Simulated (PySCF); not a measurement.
# Geometry relaxation of C$_{3}$H$_{9}$Al

System: C$_{3}$H$_{9}$Al (trimethylaluminum).
Method: PBE0-D3(BJ)/ma-def2-SVP geometry optimisation, gas phase (PySCF 2.14.0).

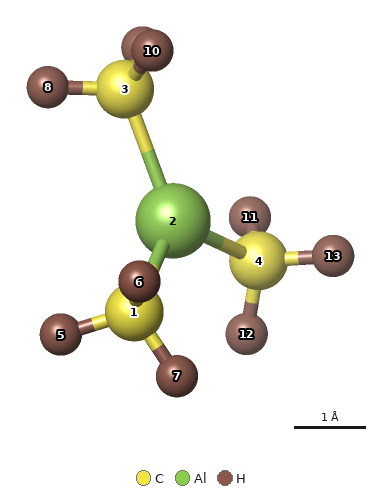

The structure as given in the input (ball-and-stick view, seen at a tilt; atoms are numbered from 1 in the order of the input). Sticks mark near contacts. Bond lengths as drawn: Al–C 1.99 Å and C–H 1.09 to 1.10 Å.

Results in brief

- outcome: converged
- total energy: −361.759878 hartree
- dipole moment: 0.01 D
- point group: C1
- hardware: 1 CPU thread, shared host
- wall time: 25 s
- peak memory: 0.49 GiB

The input
```
{"job": {"xc": "PBE0", "basis": "ma-def2-SVP", "d3": "d3bj", "grid": 1, "kind": "geom"}, "charge": 0, "multiplicity": 1}
C     -0.543963     1.908979     0.163153
Al    -0.012987    -0.011795     0.082050
C      1.922695    -0.474368     0.209448
C     -1.390601    -1.440267    -0.121718
H     -0.299366     2.447546    -0.758873
H     -0.028678     2.444323     0.967953
H     -1.617849     2.046290     0.327078
H      2.523853     0.090219    -0.511671
H      2.120258    -1.535265     0.024408
H      2.344449    -0.244995     1.193698
H     -0.984320    -2.348746    -0.579019
H     -2.231716    -1.118839    -0.745320
H     -1.824092    -1.747872     0.835726
```

The first line tells a small driver script what to run in PySCF; the rest is the geometry in Å.

Run as:
```bash
OMP_NUM_THREADS=1 python <driver script> task.json out
```

Output
```
step   0  E = -361.75838897  max force = 0.011438
step   1  E = -361.75648131  max force = 0.008369
step   2  E = -361.75830625  max force = 0.005710
step   3  E = -361.75986721  max force = 0.001397
step   4  E = -361.75987657  max force = 0.000455
step   5  E = -361.75987822  max force = 0.000131
optimisation converged
```

Trajectory as extended XYZ (Å, eV, eV/Å), 6 frames, from step=0 to step=5
```
13
Properties=species:S:1:pos:R:3:forces:R:3 step=0 energy=-9843.94717
C    -0.5440    1.9090    0.1631    0.0357  -0.5882   0.0614
Al   -0.0130   -0.0118    0.0820    0.0307   0.0345   0.0320
C     1.9227   -0.4744    0.2094   -0.5792   0.0084  -0.1133
C    -1.3906   -1.4403   -0.1217    0.4348   0.4036  -0.0901
H    -0.2994    2.4476   -0.7589    0.1184   0.0802  -0.2968
H    -0.0287    2.4443    0.9679    0.1988   0.0879   0.2113
H    -1.6179    2.0463    0.3271   -0.2734  -0.0259   0.0219
H     2.5238    0.0902   -0.5117    0.1094   0.2096  -0.1990
H     2.1203   -1.5353    0.0244   -0.0112  -0.2680  -0.0445
H     2.3445   -0.2450    1.1937    0.0441   0.1215   0.3079
H    -0.9843   -2.3487   -0.5790    0.1684  -0.2034  -0.0899
H    -2.2317   -1.1188   -0.7453   -0.2024   0.1572  -0.1382
H    -1.8241   -1.7479    0.8357   -0.0741  -0.0177   0.3373
13
Properties=species:S:1:pos:R:3:forces:R:3 step=1 energy=-9843.89526
C    -1.4355    1.3178    0.2130    0.4121   0.3205   0.0047
Al    0.0006   -0.0146    0.0769   -0.0745  -0.0370  -0.0228
C     1.8666    0.5643    0.2485    0.2108  -0.3052   0.0585
C    -0.4402   -1.9027   -0.2224   -0.4304   0.1078   0.0663
H    -1.3779    1.9256   -0.7123   -0.0799  -0.0047   0.0300
H    -1.1338    2.0147    1.0189   -0.1351   0.0073  -0.0285
H    -2.4894    1.0528    0.3658   -0.0077  -0.2186   0.0006
H     2.2446    1.3029   -0.4776   -0.1382   0.0076  -0.0604
H     2.4598   -0.3609    0.1124    0.1110   0.1712   0.0112
H     2.1288    0.9592    1.2470   -0.1125  -0.0062  -0.0099
H     0.2791   -2.6066   -0.6625    0.1643   0.1129  -0.0217
H    -1.3471   -1.8932   -0.8571    0.0513  -0.1478  -0.0037
H    -0.7747   -2.3396    0.7389    0.0289  -0.0078  -0.0244
13
Properties=species:S:1:pos:R:3:forces:R:3 step=2 energy=-9843.94492
C    -1.4101    1.3322    0.2137    0.1886   0.2394   0.0043
Al   -0.0005   -0.0214    0.0758    0.0124   0.0007  -0.0052
C     1.8693    0.5515    0.2483    0.1332  -0.2723   0.0101
C    -0.4650   -1.9027   -0.2199   -0.2936   0.0373   0.0128
H    -1.3765    1.9405   -0.7112   -0.0547  -0.0030   0.0234
H    -1.1392    2.0327    1.0253   -0.0793   0.0060  -0.0177
H    -2.4549    1.0253    0.3637    0.0077  -0.1408  -0.0068
H     2.2117    1.3007   -0.4844   -0.1005   0.0369  -0.0327
H     2.5020   -0.3443    0.1139    0.0855   0.0911   0.0123
H     2.1084    0.9608    1.2456   -0.0695   0.0236   0.0055
H     0.2866   -2.5791   -0.6525    0.1079   0.0794   0.0045
H    -1.3605   -1.9281   -0.8680    0.0350  -0.0876   0.0033
H    -0.7907   -2.3487    0.7393    0.0275  -0.0108  -0.0137
13
Properties=species:S:1:pos:R:3:forces:R:3 step=3 energy=-9843.98739
C    -1.3795    1.3653    0.2155    0.0053   0.0076  -0.0171
Al    0.0038   -0.0211    0.0756    0.0153   0.0114   0.0103
C     1.8894    0.5073    0.2459   -0.0199  -0.0718  -0.0221
C    -0.5095   -1.8921   -0.2168   -0.0082   0.0001  -0.0204
H    -1.3985    1.9745   -0.7067   -0.0072  -0.0003  -0.0102
H    -1.1779    2.0729    1.0373    0.0001   0.0013   0.0177
H    -2.3961    0.9627    0.3541    0.0118  -0.0019   0.0030
H     2.1574    1.2821   -0.4932   -0.0033   0.0307   0.0085
H     2.5940   -0.3301    0.1149   -0.0140   0.0028   0.0037
H     2.0841    0.9486    1.2388    0.0079   0.0318   0.0097
H     0.3070   -2.5085   -0.6263   -0.0019  -0.0101   0.0085
H    -1.3795   -1.9862   -0.8886    0.0031   0.0055  -0.0058
H    -0.8139   -2.3557    0.7393    0.0110  -0.0071   0.0143
13
Properties=species:S:1:pos:R:3:forces:R:3 step=4 energy=-9843.98765
C    -1.3761    1.3670    0.2152    0.0008   0.0076  -0.0124
Al    0.0039   -0.0225    0.0753   -0.0010   0.0037   0.0052
C     1.8872    0.5063    0.2458   -0.0012  -0.0234  -0.0035
C    -0.5105   -1.8938   -0.2175    0.0009   0.0017  -0.0058
H    -1.3973    1.9759   -0.7075   -0.0034  -0.0028   0.0009
H    -1.1747    2.0738    1.0382    0.0015  -0.0044   0.0025
H    -2.3917    0.9630    0.3550   -0.0018   0.0000   0.0030
H     2.1519    1.2844   -0.4918   -0.0017   0.0084   0.0049
H     2.5936   -0.3291    0.1149   -0.0009   0.0021   0.0012
H     2.0811    0.9512    1.2381    0.0035   0.0089  -0.0015
H     0.3066   -2.5107   -0.6252   -0.0020  -0.0047   0.0029
H    -1.3796   -1.9884   -0.8903    0.0015   0.0027  -0.0003
H    -0.8137   -2.3575    0.7394    0.0038   0.0002   0.0028
13
Properties=species:S:1:pos:R:3:forces:R:3 step=5 energy=-9843.98769
C    -1.3762    1.3672    0.2146   -0.0004   0.0024  -0.0068
Al    0.0040   -0.0222    0.0754   -0.0023  -0.0006   0.0013
C     1.8875    0.5052    0.2460    0.0000  -0.0002   0.0038
C    -0.5104   -1.8935   -0.2179    0.0035  -0.0006  -0.0007
H    -1.3991    1.9757   -0.7082   -0.0016  -0.0008   0.0020
H    -1.1743    2.0736    1.0379    0.0015  -0.0011  -0.0008
H    -2.3914    0.9626    0.3559   -0.0005  -0.0004   0.0017
H     2.1512    1.2848   -0.4905   -0.0005   0.0002  -0.0003
H     2.5942   -0.3296    0.1148    0.0014   0.0008  -0.0004
H     2.0818    0.9514    1.2378    0.0012  -0.0004  -0.0013
H     0.3063   -2.5115   -0.6247   -0.0011  -0.0011   0.0004
H    -1.3794   -1.9875   -0.8909   -0.0006   0.0002   0.0012
H    -0.8134   -2.3566    0.7394   -0.0006   0.0014   0.0000
```

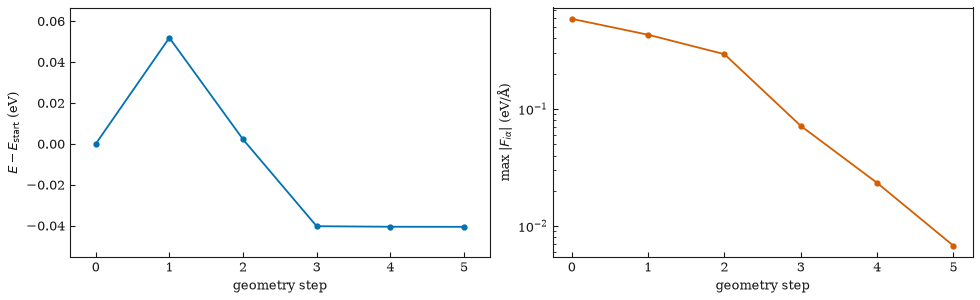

Progress of the relaxation, step by step (steps are counted from 0).

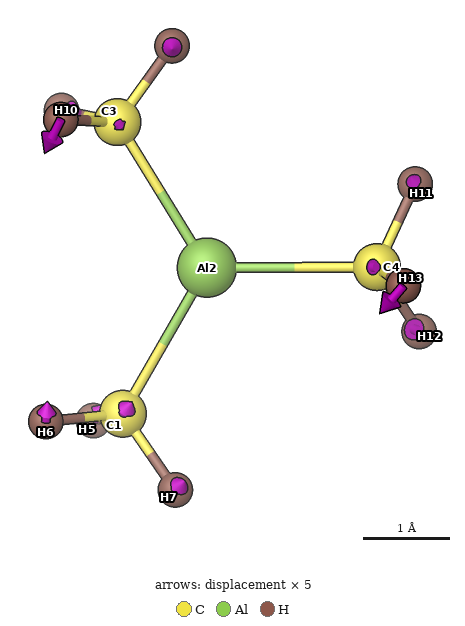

The starting structure with the displacements as pink arrows, magnified 5 times (ball-and-stick view, seen on its broad side). The two geometries are laid on each other by the best rigid fit. Over 5 geometry steps the energy falls by 0.041 eV. The largest force component goes from 0.59 to 0.0068 eV/Å. The atom that moves furthest after the best rigid fit is H10 (0.10 Å). By element the largest moves are H 0.10 Å, C 0.05 Å, Al 0.01 Å. Distances before and after: Al2–C3 1.994 → 1.963 Å, C1–H5 1.095 → 1.106 Å, C1–H6 1.095 → 1.103 Å, C1–H7 1.095 → 1.102 Å. Among the angles that change: Al2–C4–H13 112.7° → 110.0°, Al2–C1–H5 112.3° → 110.2°. (Atoms are counted from 1 in the order of the input.)

Hardware used: one thread of Arm Neoverse V1. The machine was shared with other jobs.
